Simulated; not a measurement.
# GeH4O3: molecular dynamics, part 2 of 2

Purpose: to follow the molecule's vibrations and see whether its bonds hold. The start is relaxed first. Runs: 150 steps of 0.5 fs under a Nosé-Hoover thermostat at 2000 K; 150 steps of 0.5 fs under a Langevin thermostat at 300 K. SMILES of the start: [OH][GeH]([OH])[OH].

RKS PBE/def2-SVP. The steps go on from the part before.

**5. Frames and traces**

The trajectory, every 6 steps (energies from step 0):

```
time (fs)  T (K)  potential energy change (meV/atom)  conserved energy change (meV/atom)
      0.0   2000                                 0.0                                0.00
      3.0   1571                                42.2                                0.63
      6.0   1064                                91.7                                0.82
      9.0    930                               104.0                                0.05
     12.0    528                               143.6                                0.53
     15.0    569                               140.1                                0.83
     18.0    989                                99.1                                0.17
     21.0   1189                                80.4                                0.41
     24.0   1209                                79.6                                0.71
     27.0   1375                                64.0                                0.22
     30.0   1107                                91.2                                0.55
     33.0    667                               134.9                                0.71
     36.0    585                               142.8                                0.19
     39.0    595                               142.9                                0.59
     42.0    801                               124.0                                0.78
     45.0   1437                                63.2                                0.12
     48.0   1464                                63.3                                0.79
     51.0   1271                                84.4                                0.78
     54.0   1213                                91.0                                0.05
     57.0    746                               138.3                                0.65
     60.0    578                               156.3                                0.94
     63.0   1022                               113.8                                0.06
     66.0   1193                                99.7                                0.44
     69.0   1252                                97.1                                0.86
     72.0   1705                                55.7                                0.13
     75.0   1423                                87.0                                0.65
```

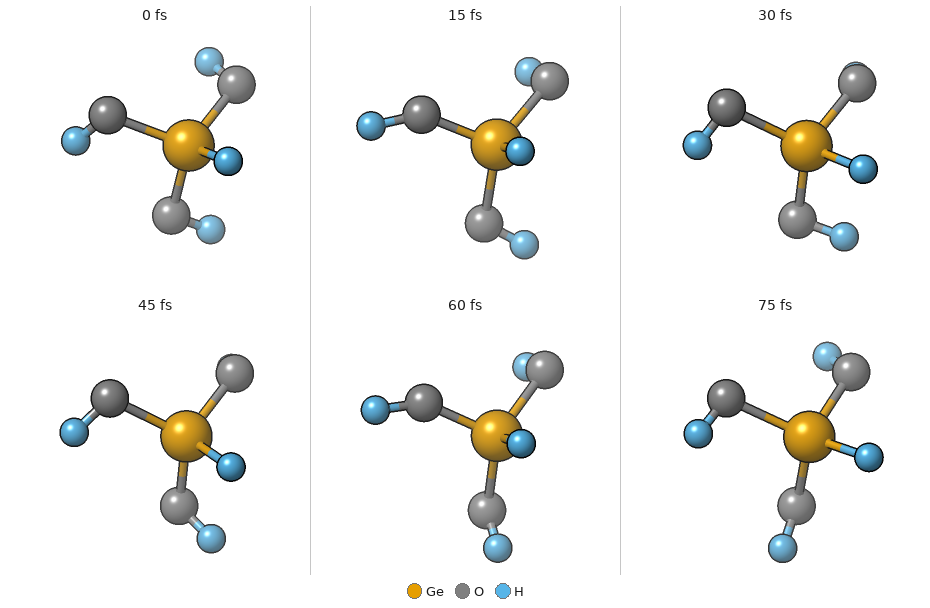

Six frames of the run, seen from a chosen angle. Sticks join atoms within a bonding distance in each frame.

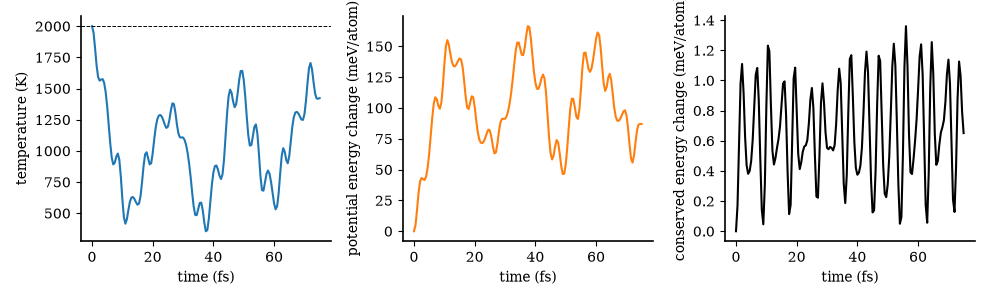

Traces against time; each panel has its own scale. The dashed line is the set temperature.

**6. Snapshots as a file**

Extended XYZ, with forces in eV/Å:

```xyz
8
time_fs=9.5 T=795 dE=0.9390
Ge   -0.259   -0.391   -0.021   -1.231    0.802   -2.642
O    -0.130   -0.644    1.645    1.645   -1.388    0.157
H    -0.427   -0.296    2.444   -0.935    1.522    2.121
O     1.373   -0.452   -0.890   -0.675    0.780    1.080
H     1.929    0.251   -0.450   -0.403   -0.608   -0.454
O    -1.144    1.314   -0.254    0.831   -1.615    0.035
H    -1.265    1.645   -1.178    0.303   -0.591    0.455
H    -1.057   -1.793   -0.237    0.467    1.098   -0.753
8
time_fs=19.0 T=892 dE=0.8758
Ge   -0.255   -0.368   -0.015   -0.068    2.192   -0.487
O    -0.115   -0.712    1.698    2.711   -1.461   -3.833
H    -0.489   -0.469    2.473   -2.221    1.827    3.885
O     1.367   -0.493   -0.890   -0.272    1.636    1.039
H     1.907    0.338   -0.680   -0.730   -1.232   -0.304
O    -1.170    1.330   -0.298    0.996   -1.883   -0.513
H    -1.354    1.414   -1.281    0.303   -0.224    1.052
H    -0.958   -1.596   -0.444   -0.721   -0.854   -0.838
8
time_fs=28.0 T=1208 dE=0.6489
Ge   -0.257   -0.333   -0.022   -0.760   -1.304   -0.271
O    -0.067   -0.784    1.780    2.125   -1.242   -3.612
H    -0.665   -0.290    2.268   -2.400    1.934    1.967
O     1.315   -0.506   -0.853    0.969    1.341   -0.047
H     1.887    0.319   -0.917   -0.780   -1.043    0.350
O    -1.139    1.252   -0.322    0.466   -0.809   -0.528
H    -1.354    1.092   -1.286   -0.018    0.448    0.884
H    -1.030   -1.417   -1.025    0.398    0.676    1.256
8
time_fs=37.5 T=356 dE=1.3304
Ge   -0.263   -0.307   -0.029    1.370   -3.408    1.293
O    -0.039   -0.815    1.796    2.339   -1.424   -3.553
H    -0.711   -0.231    1.983   -3.345    2.600    2.352
O     1.273   -0.504   -0.811    2.779    1.657   -0.958
H     1.865    0.314   -0.974   -1.222   -1.562    0.591
O    -1.078    1.148   -0.332   -1.684    3.153   -0.931
H    -1.509    0.988   -1.226    0.403    0.366    1.228
H    -1.072   -1.098   -1.022   -0.640   -1.381   -0.021
8
time_fs=47.0 T=1351 dE=0.5917
Ge   -0.262   -0.321   -0.024   -1.419   -2.797    0.075
O    -0.061   -0.774    1.703    2.847   -1.159   -2.903
H    -0.639   -0.427    2.312   -2.673    1.655    2.508
O     1.301   -0.500   -0.796    2.090    2.211   -0.396
H     1.848    0.387   -0.822   -1.404   -2.168    0.163
O    -1.064    1.190   -0.337   -1.478    1.522   -0.960
H    -1.778    1.057   -1.039    1.147    0.139    1.111
H    -1.271   -1.429   -0.699    0.890    0.597    0.402
8
time_fs=56.0 T=686 dE=1.1556
Ge   -0.271   -0.361   -0.020   -0.939    0.696   -1.827
O    -0.082   -0.705    1.621    3.433   -0.408   -2.295
H    -0.449   -0.664    2.425   -2.508    0.642    4.800
O     1.361   -0.487   -0.796    0.423    2.608    0.734
H     1.822    0.433   -0.612   -1.002   -2.267   -0.535
O    -1.073    1.312   -0.340   -0.640   -1.646   -0.425
H    -1.971    1.125   -0.777    1.453    0.264    0.659
H    -1.090   -1.653   -0.239   -0.219    0.111   -1.111
8
time_fs=65.5 T=1076 dE=0.8861
Ge   -0.291   -0.399   -0.036    0.088    1.688   -1.136
O    -0.040   -0.639    1.657    2.336   -0.169   -1.484
H    -0.495   -0.636    2.454   -1.889    0.241    2.307
O     1.390   -0.452   -0.778    0.111    2.411    1.208
H     1.903    0.413   -0.472   -1.373   -2.245   -0.776
O    -1.053    1.379   -0.333   -0.759   -2.558    0.039
H    -2.050    1.218   -0.468    1.633    0.272    0.199
H    -0.999   -1.696   -0.523   -0.147    0.361   -0.356
8
time_fs=75.0 T=1423 dE=0.6956
Ge   -0.313   -0.418   -0.067    0.737    1.462   -0.328
O     0.045   -0.581    1.763   -0.346   -0.341   -1.777
H    -0.802   -0.422    2.202   -0.448    0.120    0.511
O     1.356   -0.402   -0.736    1.255    1.834    0.906
H     1.980    0.344   -0.341   -1.899   -1.983   -0.848
O    -0.994    1.325   -0.313   -1.205   -1.379    0.560
H    -1.998    1.351   -0.155    1.651   -0.125   -0.284
H    -1.007   -1.422   -1.160    0.255    0.411    1.261
```

On run 1: Against a set 2000 K the second half averages 1093 K with a spread of 345 K; 105 meV/atom has gone into potential energy, and a thermostat that acts over some 100 fs has not made it up in 75 fs. The conserved energy strays from its start by at most 1.36 meV/atom, 1.3 % of the mean kinetic energy, so a step of 0.5 fs is short enough over this time. The bonds all hold.

**7. Run 2**

150 steps of 0.5 fs under a Langevin thermostat at 300 K, starting from the last frame of an earlier run, with new velocities.

File input.yaml:

```yaml
crystal:
  periodic: [false, false, false]
  atoms:
    - { symbol: Ge, position_ang: [-0.312958, -0.418339, -0.067187] }
    - { symbol: O, position_ang: [0.044569, -0.581416, 1.763272] }
    - { symbol: H, position_ang: [-0.801903, -0.421883, 2.201723] }
    - { symbol: O, position_ang: [1.35561, -0.402008, -0.736274] }
    - { symbol: H, position_ang: [1.980413, 0.34349, -0.340839] }
    - { symbol: O, position_ang: [-0.993538, 1.324651, -0.312884] }
    - { symbol: H, position_ang: [-1.997746, 1.350471, -0.155246] }
    - { symbol: H, position_ang: [-1.006604, -1.422049, -1.160155] }
basis:
  gaussian: { orbitals: def2-SVP }
hamiltonian:
  xc: pbe
md:
  timestep: 0.5
  n_steps: 150
  ensemble: nvt_langevin
  temperature: 300.0
  initial_velocities: maxwell_boltzmann
  seed: 646979
  friction: 0.02
```

Started as:

```
$ dft run input.yaml --threads 1 --pin off --max-ram 2048MiB --backend cpu --events-out ev --progress --plain --runs-dir out
```

The program printed, cut to the lines that bear on the results:

```text
Warning: RAYON_NUM_THREADS=1 ignored (pool sized by the plan → 1); use --threads N
[...]
Functional definition: PBE
[...]
1012 factors; their error is unknown
[...]
mean field -62698.58297277 eV, -2304.1304256232 hartree, gradient 2.9e-5 eV, S^2 0.000000; 0 other end points of the search recorded, 0 dependent functions left out
[...]
reference -62698.58300516 eV, -2304.1304268138 hartree; 30, 30 occupied and 64, 64 virtual orbitals, 1012 factors
md step     0: t =     0.00 fs  T =   262.5 K  F+E_penalty+E_count = -62698.58297277 eV  E_kin = 0.271446 eV  (27 SCF iters)
[...]
md step    18: t =     9.00 fs  T =   553.1 K  F+E_penalty+E_count = -62698.86071886 eV  E_kin = 0.571965 eV  (25 SCF iters)
[...]
md step    36: t =    18.00 fs  T =   379.8 K  F+E_penalty+E_count = -62698.72488597 eV  E_kin = 0.392764 eV  (25 SCF iters)
[...]
md step    54: t =    27.00 fs  T =   299.9 K  F+E_penalty+E_count = -62698.65549041 eV  E_kin = 0.310160 eV  (29 SCF iters)
[...]
md step    72: t =    36.00 fs  T =   552.0 K  F+E_penalty+E_count = -62698.88234902 eV  E_kin = 0.570856 eV  (26 SCF iters)
md step    73: t =    36.50 fs  T =   531.5 K  F+E_penalty+E_count = -62698.84554975 eV  E_kin = 0.549597 eV  (26 SCF iters)
md step    74: t =    37.00 fs  T =   507.2 K  F+E_penalty+E_count = -62698.84571008 eV  E_kin = 0.524519 eV  (26 SCF iters)
```

**8. The log goes on: dynamics from the last frame of an earlier run**

Output, continued, cut to the lines that bear on the results:

```text
md step    75: t =    37.50 fs  T =   576.0 K  F+E_penalty+E_count = -62698.88896931 eV  E_kin = 0.595671 eV  (26 SCF iters)
[...]
md step    94: t =    47.00 fs  T =   381.6 K  F+E_penalty+E_count = -62698.68585290 eV  E_kin = 0.394606 eV  (27 SCF iters)
[...]
md step   113: t =    56.50 fs  T =   461.1 K  F+E_penalty+E_count = -62698.84500743 eV  E_kin = 0.476853 eV  (26 SCF iters)
[...]
md step   132: t =    66.00 fs  T =   520.5 K  F+E_penalty+E_count = -62698.93653607 eV  E_kin = 0.538222 eV  (25 SCF iters)
[...]
md step   149: t =    74.50 fs  T =   271.9 K  F+E_penalty+E_count = -62698.71644275 eV  E_kin = 0.281215 eV  (26 SCF iters)
[...]
md step   150: t =    75.00 fs  T =   295.3 K  F+E_penalty+E_count = -62698.74687759 eV  E_kin = 0.305314 eV  (27 SCF iters)
Total energy: -62698.74690876 eV, -2304.1364501600 hartree
Atom 0 at    -0.089063    -0.467324    -0.060839 Å, force     0.354842     0.137375    -0.783491 eV/Å
Atom 1 at     0.215386    -0.804739     1.617039 Å, force     0.165030     0.184751     1.582001 eV/Å
Atom 2 at    -0.490687    -1.405572     1.913022 Å, force    -0.004800     0.037609     0.232430 eV/Å
Atom 3 at     1.534058    -0.551221    -0.783937 Å, force     1.636995     1.240375     0.170051 eV/Å
Atom 4 at     2.185825     0.197519    -0.480876 Å, force    -1.845658    -1.711933    -0.604319 eV/Å
Atom 5 at    -0.704794     1.149702    -0.485790 Å, force    -0.299192     0.298768     0.144377 eV/Å
Atom 6 at    -1.327089     1.051915    -1.232294 Å, force     0.018390     0.094969     0.067261 eV/Å
Atom 7 at    -1.145510    -1.549547    -0.324509 Å, force    -0.025607    -0.281913    -0.808310 eV/Å
Dipole moment:    -0.372106    -0.109139    -0.121357 e Å
```

Run time: 5.6 min. Hardware: 1 thread of Arm Neoverse V2, shared host; peak memory 0.14 GiB.

**9. Frames and traces**

One step in 8; energies are changes from step 0:

```
time (fs)  T (K)  potential energy change (meV/atom)
      0.0    262                                 0.0
      4.0    526                               -27.8
      8.0    625                               -42.6
     12.0    761                               -57.7
     16.0    454                               -32.5
     20.0    387                               -13.6
     24.0    268                                -0.4
     28.0    251                                -5.4
     32.0    448                               -20.9
     36.0    552                               -37.4
     40.0    726                               -56.6
     44.0    591                               -43.6
     48.0    437                               -22.0
     52.0    333                               -10.7
     56.0    400                               -24.1
     60.0    463                               -35.9
     64.0    475                               -35.8
     68.0    367                               -29.0
     72.0    313                               -29.6
     75.0    295                               -20.5
```

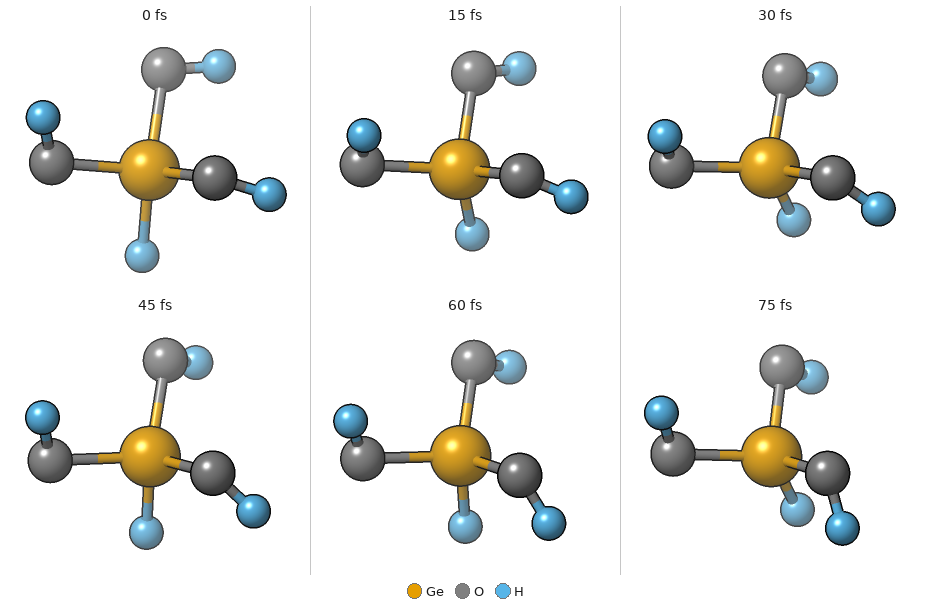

The system at six times, viewed from a chosen angle. Sticks join atoms within a bonding distance in each frame.

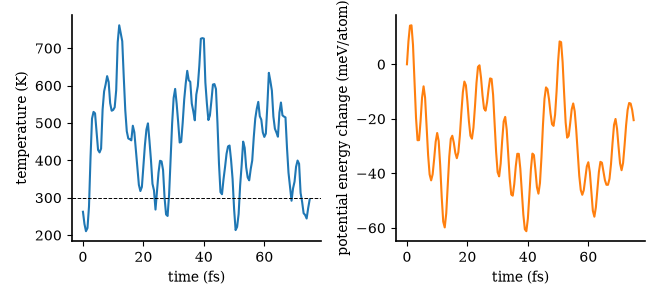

Time series of the run, each on its own scale. The dashed line is the set temperature.

**10. Frames from the trajectory**

Positions (Å) and forces (eV/Å):

```xyz
8
time_fs=9.5 T=533 dE=-0.2275
Ge   -0.304   -0.406   -0.072    1.374    1.632    1.850
O     0.048   -0.563    1.735    1.166    0.033   -2.037
H    -0.749   -0.710    2.213   -1.625   -0.253    1.053
O     1.345   -0.446   -0.746    0.976    2.076    0.257
H     1.852    0.433   -0.532   -1.263   -2.047   -0.398
O    -0.953    1.258   -0.279   -1.745    0.467   -0.060
H    -1.958    1.427   -0.218    2.004   -0.641   -0.102
H    -1.082   -1.413   -0.793   -0.887   -1.268   -0.563
8
time_fs=19.0 T=318 dE=-0.0507
Ge   -0.272   -0.390   -0.073   -1.394   -3.139    0.719
O     0.042   -0.558    1.649    2.509    0.984   -0.491
H    -0.661   -0.908    2.134   -2.249   -1.095    1.536
O     1.327   -0.490   -0.753    1.498    2.050   -0.338
H     1.736    0.434   -0.565   -0.566   -1.861   -0.488
O    -0.933    1.178   -0.268   -2.667    2.447   -0.804
H    -1.945    1.285   -0.324    2.030   -0.380    0.086
H    -1.286   -1.646   -0.415    0.839    0.993   -0.220
8
time_fs=28.0 T=251 dE=-0.0431
Ge   -0.243   -0.409   -0.077   -0.069    0.283    0.047
O     0.038   -0.580    1.621    2.835    1.369    0.597
H    -0.658   -1.013    2.040   -2.279   -1.437    1.510
O     1.358   -0.516   -0.787    1.559    1.854   -0.349
H     1.876    0.370   -0.656   -1.278   -1.989   -0.288
O    -0.928    1.206   -0.316   -2.005    0.364   -0.644
H    -1.935    1.100   -0.413    1.750    0.334    0.125
H    -1.241   -1.514   -0.247   -0.512   -0.779   -0.998
8
time_fs=37.5 T=576 dE=-0.3060
Ge   -0.211   -0.431   -0.070   -0.618    0.262   -0.814
O     0.076   -0.617    1.677    1.611    1.209   -0.751
H    -0.610   -1.145    2.023   -1.710   -1.345    1.121
O     1.387   -0.541   -0.856    1.256    1.695    0.355
H     2.013    0.256   -0.637   -1.626   -1.796   -0.393
O    -0.915    1.232   -0.396   -1.359   -0.980   -0.122
H    -1.911    1.090   -0.551    1.686    0.322    0.237
H    -1.215   -1.566   -0.667    0.760    0.631    0.366
8
time_fs=47.0 T=382 dE=-0.1029
Ge   -0.178   -0.436   -0.069    0.090    0.342   -0.592
O     0.113   -0.683    1.728    0.954    1.123   -1.802
H    -0.539   -1.208    2.168   -1.222   -0.863    0.603
O     1.414   -0.557   -0.902    1.558    2.623    1.739
H     2.018    0.213   -0.501   -1.427   -2.144   -1.183
O    -0.890    1.219   -0.462   -0.638   -0.780    0.261
H    -1.847    1.132   -0.752    1.181   -0.043    0.379
H    -0.830   -1.466   -1.036   -0.496   -0.258    0.595
8
time_fs=56.0 T=400 dE=-0.1925
Ge   -0.146   -0.437   -0.065   -0.372   -0.362   -0.713
O     0.143   -0.738    1.709    1.402    1.501   -1.762
H    -0.521   -1.240    2.139   -1.639   -1.090    0.842
O     1.424   -0.564   -0.887    2.137    2.275    1.342
H     2.069    0.172   -0.499   -1.571   -1.973   -1.088
O    -0.834    1.194   -0.499   -0.097   -0.379    0.478
H    -1.704    1.087   -0.944    0.378   -0.067    0.213
H    -0.855   -1.519   -0.973   -0.238    0.094    0.688
8
time_fs=65.5 T=555 dE=-0.3402
Ge   -0.109   -0.451   -0.061   -0.406    0.036   -0.155
O     0.193   -0.778    1.671    0.016    0.427   -0.027
H    -0.565   -1.302    1.973   -0.230   -0.149    0.335
O     1.464   -0.538   -0.822    2.465    1.100   -0.070
H     2.202    0.142   -0.572   -2.060   -1.514   -0.393
O    -0.763    1.168   -0.506    0.183   -0.025    0.582
H    -1.522    1.036   -1.094   -0.268   -0.001   -0.162
H    -1.097   -1.556   -0.575    0.299    0.125   -0.110
8
time_fs=75.0 T=295 dE=-0.1639
Ge   -0.089   -0.467   -0.061    0.355    0.137   -0.783
O     0.215   -0.805    1.617    0.165    0.185    1.582
H    -0.491   -1.406    1.913   -0.005    0.038    0.232
O     1.534   -0.551   -0.784    1.637    1.240    0.170
H     2.186    0.198   -0.481   -1.846   -1.712   -0.604
O    -0.705    1.150   -0.486   -0.299    0.299    0.144
H    -1.327    1.052   -1.232    0.018    0.095    0.067
H    -1.145   -1.550   -0.325   -0.026   -0.282   -0.808
```

On run 2: Against a set 300 K the second half averages 446 K with a spread of 125 K; the potential energy of that half lies 31 meV/atom under the start, so the atoms have moved to lower-lying arrangements, and the energy set free heats the cell. The bonds all hold.

**11. Results**

This closing draws on all 2 parts.

| quantity | value |
| --- | --- |
| relaxation of the start | 15 moves, 0.370 eV lower |
| run 1: length | 150 steps of 0.5 fs |
| run 1: temperature, first and last step | 2000 and 1423 K |
| run 1: temperature, second half | mean 1093 K, from 356 to 1705 K |
| run 1: potential energy, second half | +105 meV/atom from this run's first step |
| run 1: largest change of the conserved energy | 1.36 meV/atom |
| run 1: bonds formed or broken | 0 |
| run 2: length | 150 steps of 0.5 fs |
| run 2: temperature, first and last step | 262 and 295 K |
| run 2: temperature, second half | mean 446 K, from 214 to 727 K |
| run 2: potential energy, second half | -31 meV/atom from this run's first step |
| run 2: bonds formed or broken | 0 |

What this shows: Mean temperatures of the second halves: 1093 K, 446 K. No bond formed or broke in any run. A run of 75 fs with 8 atoms shows the motion but fixes no equilibrium value. The nuclei move classically, without zero-point motion, which matters most for hydrogen.
